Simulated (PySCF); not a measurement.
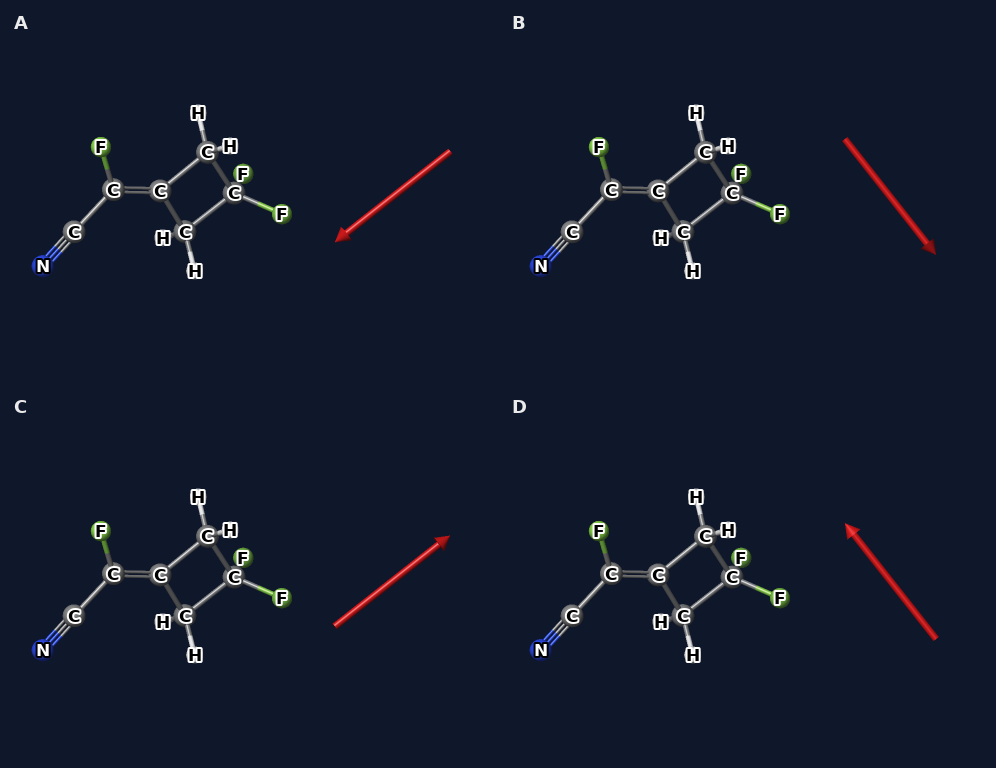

The same molecule four times, each with an arrow. The computed structure is the end point of a GFN2-xTB optimisation. No frequency run is at hand to confirm it as a minimum. Method: PBE0/pcSseg-1, gas phase (PySCF 2.14.0).

**Which arrow points along the dipole moment, from the negative to the positive end?**

C. The dipole moment is 2.21 D.

The PBE0/pcSseg-1 NMR shielding run behind this (14 atoms in its input) took 38 s on one thread of Intel Xeon Platinum 8488C, with a peak memory of 0.92 GiB. The host was shared with other jobs.
